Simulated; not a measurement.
## Two runs on CH7NO2Si

System: CH7NO2Si.
Method of the first run: RKS PBE-D4/def2-TZVPP.

The geometry comes from this level: PBE0-D4/def2-TZVP. Text and figures count atoms from 1; the logs count them from 0 in places.

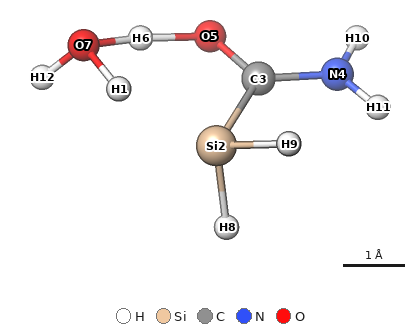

**Figure 1.** The structure as given in the input (ball-and-stick view, seen at an oblique angle; atoms are numbered from 1 in the order of the input).

## The input, the first run
```yaml
crystal:
  periodic: [false, false, false]
  atoms:
    - {symbol: H, position_ang: [1.846303, 0.272320, -0.317720]}
    - {symbol: Si, position_ang: [0.820781, -0.957436, 0.645851]}
    - {symbol: C, position_ang: [-0.737891, -0.018724, -0.100164]}
    - {symbol: N, position_ang: [-1.968298, -0.512220, -0.032830]}
    - {symbol: O, position_ang: [-0.589884, 1.089298, -0.690488]}
    - {symbol: H, position_ang: [0.630609, 1.329126, -0.833286]}
    - {symbol: O, position_ang: [1.794152, 1.288155, -0.910105]}
    - {symbol: H, position_ang: [0.529124, -0.674475, 2.096289]}
    - {symbol: H, position_ang: [0.358528, -2.382556, 0.505921]}
    - {symbol: H, position_ang: [-2.741822, -0.014292, -0.450093]}
    - {symbol: H, position_ang: [-2.135580, -1.383169, 0.437176]}
    - {symbol: H, position_ang: [2.193878, 1.963873, -0.350750]}
basis:
  gaussian: {orbitals: def2-TZVPP}
hamiltonian: {xc: pbe, dispersion: d4}
```

Command:
```bash
dft run in.yaml --threads 8 --pin off --events-out ev --progress --plain --max-ram 19148MiB
```

Hardware: 8 threads of Arm Neoverse V1, 23 GiB of memory available, shared host.

## Output (the first run)
```
Functional definition: PBE
  parameter kappa = 0.804
  parameter beta = 0.06672455060314922
  exchange = pbe_x(kappa = kappa, mu = beta*pi^2/3)
  correlation = pbe_c(beta = beta)
1338 factors; their error is unknown
mean field evaluation 1: about -14591.0258 eV, gradient 8.4e1 eV
mean field evaluation 2: about -14555.1750 eV, gradient 1.5e2 eV
mean field evaluation 4: about -14602.8797 eV, gradient 1.7e1 eV
mean field evaluation 8: about -14603.4537 eV, gradient 1.5e-1 eV
mean field evaluation 16: about -14603.4295 eV, gradient 8.1e-4 eV
mean field -14603.42952025 eV, -536.6661363091 hartree, gradient 2.7e-5 eV, S^2 0.000000; 0 other end points of the search recorded, 0 dependent functions left out
reference -14603.42956145 eV, -536.6661378230 hartree; 25, 25 occupied and 239, 239 virtual orbitals, 1338 factors
Total energy: -14603.66961115 eV, -536.6749594871 hartree
```

The input of the second run differs as follows (lines with − go, lines with + come):
```diff
-    - {symbol: H, position_ang: [1.846303, 0.272320, -0.317720]}
-    - {symbol: Si, position_ang: [0.820781, -0.957436, 0.645851]}
-    - {symbol: C, position_ang: [-0.737891, -0.018724, -0.100164]}
-    - {symbol: N, position_ang: [-1.968298, -0.512220, -0.032830]}
-    - {symbol: O, position_ang: [-0.589884, 1.089298, -0.690488]}
-    - {symbol: H, position_ang: [0.630609, 1.329126, -0.833286]}
-    - {symbol: O, position_ang: [1.794152, 1.288155, -0.910105]}
-    - {symbol: H, position_ang: [0.529124, -0.674475, 2.096289]}
-    - {symbol: H, position_ang: [0.358528, -2.382556, 0.505921]}
-    - {symbol: H, position_ang: [-2.741822, -0.014292, -0.450093]}
-    - {symbol: H, position_ang: [-2.135580, -1.383169, 0.437176]}
-    - {symbol: H, position_ang: [2.193878, 1.963873, -0.350750]}
+    - {symbol: H, position_ang: [1.696165, -1.226876, -0.513289]}
+    - {symbol: Si, position_ang: [0.726895, -0.785400, 0.507436]}
+    - {symbol: C, position_ang: [-0.834621, 0.087308, -0.263508]}
+    - {symbol: N, position_ang: [-1.981010, -0.601270, -0.105292]}
+    - {symbol: O, position_ang: [-0.824102, 1.164603, -0.849745]}
+    - {symbol: H, position_ang: [0.846268, 1.601549, -0.846682]}
+    - {symbol: O, position_ang: [1.778285, 1.419788, -0.596775]}
+    - {symbol: H, position_ang: [1.288060, -0.027816, 1.646294]}
+    - {symbol: H, position_ang: [0.119374, -2.025812, 1.095032]}
+    - {symbol: H, position_ang: [-2.837883, -0.225089, -0.481363]}
+    - {symbol: H, position_ang: [-1.994470, -1.483389, 0.373770]}
+    - {symbol: H, position_ang: [2.016939, 2.102306, 0.033922]}
```

Predict how the results change.

With the same method and basis, the second run lies 28.8 kcal/mol lower.

## Output (the second run)
```
Functional definition: PBE
  parameter kappa = 0.804
  parameter beta = 0.06672455060314922
  exchange = pbe_x(kappa = kappa, mu = beta*pi^2/3)
  correlation = pbe_c(beta = beta)
1338 factors; their error is unknown
mean field evaluation 1: about -14591.2053 eV, gradient 8.9e1 eV
mean field evaluation 2: about -14542.7616 eV, gradient 1.7e2 eV
mean field evaluation 4: about -14603.1438 eV, gradient 2.9e1 eV
mean field evaluation 8: about -14604.7222 eV, gradient 2.0e-1 eV
mean field evaluation 16: about -14604.6927 eV, gradient 1.7e-4 eV
mean field -14604.69270248 eV, -536.7125573999 hartree, gradient 6.9e-5 eV, S^2 0.000000; 0 other end points of the search recorded, 0 dependent functions left out
reference -14604.69274447 eV, -536.7125589429 hartree; 25, 25 occupied and 239, 239 virtual orbitals, 1338 factors
Total energy: -14604.91975268 eV, -536.7209013409 hartree
```

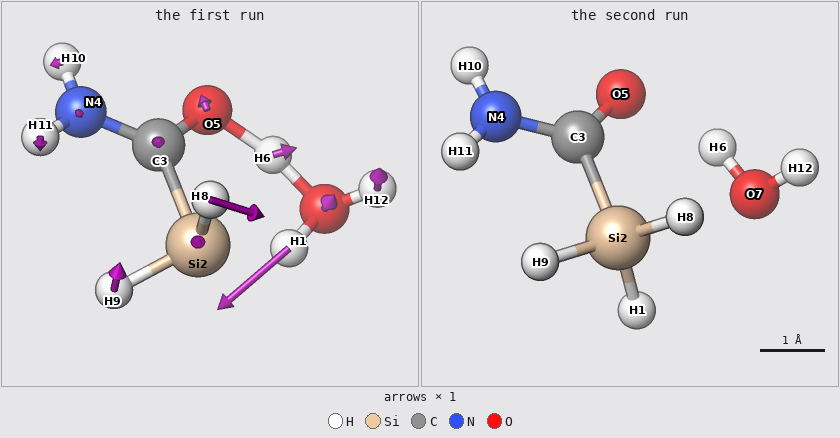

**Figure 2.** The two input geometries at one scale (ball-and-stick view, seen at an oblique angle). The pink arrows on the first give the shifts of the atoms after the best rigid fit, at true length. H1 moves most after the best rigid fit: 1.49 Å. By element the largest moves are H 1.49 Å, O 0.44 Å, Si 0.26 Å, C 0.21 Å, N 0.13 Å. Among the contacts that change: H1–O7 1.177 → 2.649 Å, O5–H6 1.252 → 1.727 Å, H1–Si2 1.869 → 1.475 Å, H6–O7 1.167 → 0.982 Å.

## The two runs side by side

```tsv
quantity	the first run	the second run
outcome	converged	converged
total energy (hartree)	−536.674959	−536.720901
basis functions	264	264
wall time (shared host)	1.6 s	1.6 s
```
